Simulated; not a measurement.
C₂H₈AlN···CH₄

Input

```
crystal:
  periodic: [false, false, false]
  atoms:
    - {symbol: Al, position_ang: [-0.116155, -0.815255, -0.484992]}
    - {symbol: C, position_ang: [0.222025, 2.196618, 0.824536]}
    - {symbol: C, position_ang: [-1.663977, -1.033383, 0.687525]}
    - {symbol: C, position_ang: [1.711553, -1.287218, 0.023697]}
    - {symbol: H, position_ang: [0.038908, 2.042404, -0.240689]}
    - {symbol: N, position_ang: [-0.396022, -0.251778, -2.146281]}
    - {symbol: H, position_ang: [-0.707899, 2.072222, 1.378568]}
    - {symbol: H, position_ang: [0.963464, 1.482322, 1.186124]}
    - {symbol: H, position_ang: [0.604187, 3.206240, 0.974564]}
    - {symbol: H, position_ang: [-2.531909, -0.464243, 0.343161]}
    - {symbol: H, position_ang: [-1.442464, -0.717801, 1.711416]}
    - {symbol: H, position_ang: [-1.968267, -2.084332, 0.742991]}
    - {symbol: H, position_ang: [1.917235, -2.340859, -0.195098]}
    - {symbol: H, position_ang: [2.456395, -0.697873, -0.518888]}
    - {symbol: H, position_ang: [1.890313, -1.147940, 1.093873]}
    - {symbol: H, position_ang: [-1.296377, -0.021432, -2.534232]}
    - {symbol: H, position_ang: [0.318890, -0.137796, -2.846375]}
basis:
  gaussian: {orbitals: def2-TZVPP}
hamiltonian: {xc: pbe0, dispersion: d4}
output: {orbitals: {seedname: orbitals}}
```

Command:

```sh
dft run in.yaml --threads 8 --pin off --events-out ev --progress --plain --max-ram 19148MiB
```

The product side of a reaction path; geometry: PBE0-D4/def2-TZVP.

These are results of an electronic-structure code, RKS PBE0-D4/def2-TZVPP, not measurements.

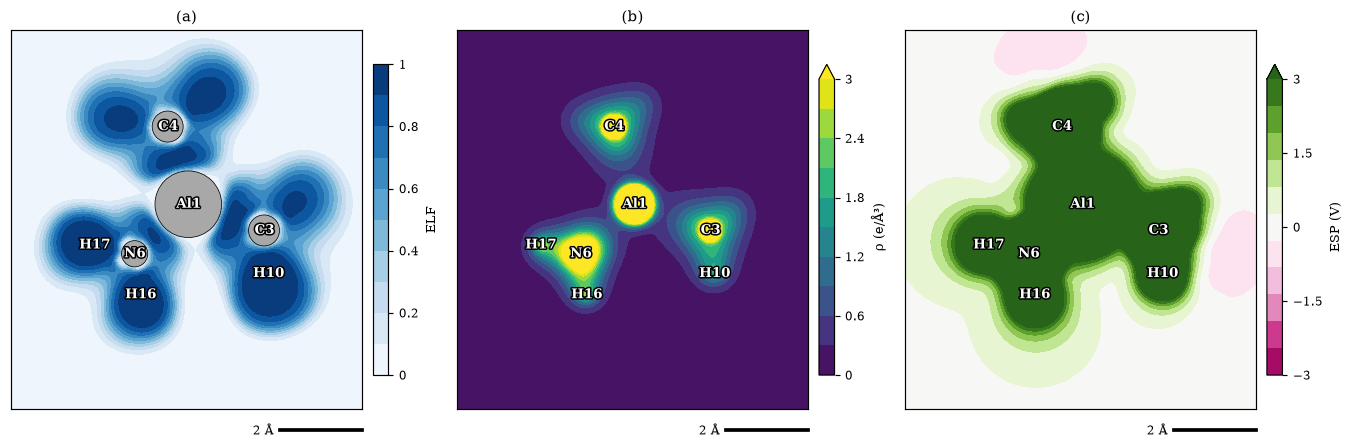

Figure 1. (a) ELF; (b) total electron density; (c) molecular electrostatic potential on the plane of atoms C4, Al1 and N6. Grey discs cover the atomic cores in the ELF map.

Interpret the plot.

The section cuts through Al, C, N and H sites. Al–N (1.78 Å): the density is about 0.84 e/Å³ at the midpoint; the ELF peaks at about 0.90 in the valence shell of N, 0.7 Å from its nucleus, and is about 0.55 at the midpoint. C–Al (1.95 Å): ρ is about 0.72 e/Å³ halfway; the ELF peaks at about 0.95 between the atoms; a shared but strongly polarised pair. N–H (1.01 Å): ρ is about 2.9 e/Å³ halfway; the ELF climbs to about 1 towards the hydrogen, as it does in any bond to H (an ordinary covalent bond to hydrogen). C–H (1.09 Å): ρ is about 1.9 e/Å³ halfway; the ELF climbs to about 1 towards the hydrogen; an ordinary covalent bond to hydrogen. Outside the dense part of the complex the potential is most negative (−0.6 V) near C3.

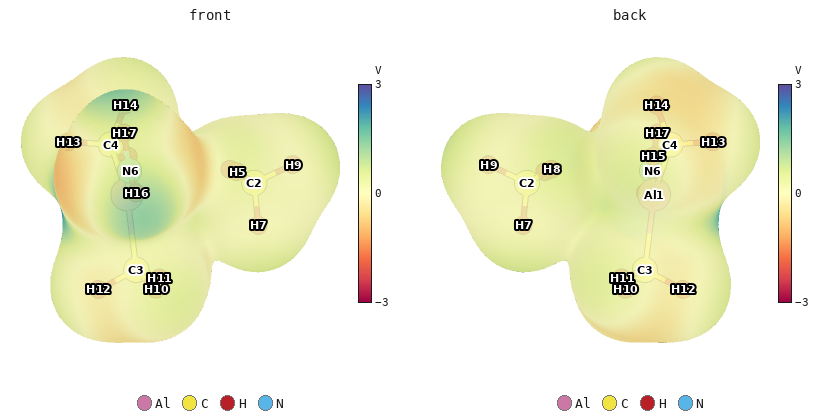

Figure 2. The molecular electrostatic potential painted on the density surface at 0.002 e/bohr³, seen from the front and from behind; the colour scale runs from red (negative) to blue (positive).

Where is the surface potential most negative and most positive?

The most negative region (about −0.9 V) lies over N6, the most positive (about +2.0 V) over Al1.

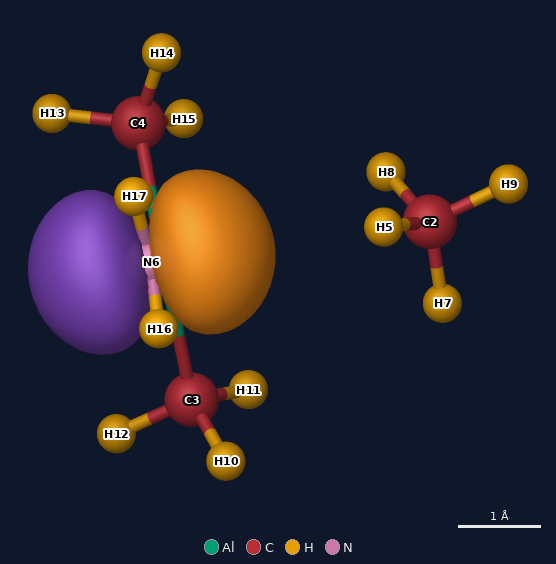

Figure 3. The HOMO at ±0.15 Å⁻³ᐟ² (orange and purple are the two phases), seen across its widest extent.

Where does this orbital lie, and at what energy?

It lies mainly on N6 (about 70 %) and Al1 (about 15 %); largely a lone pair of N6. Its energy is −7.11 eV.

Timing: the PBE0-D4/def2-TZVPP run behind this (17 atoms in its input) took 3.4 s of wall time on 8 threads of virtual AMD Turin. The host was shared with other jobs. The program was a development build.
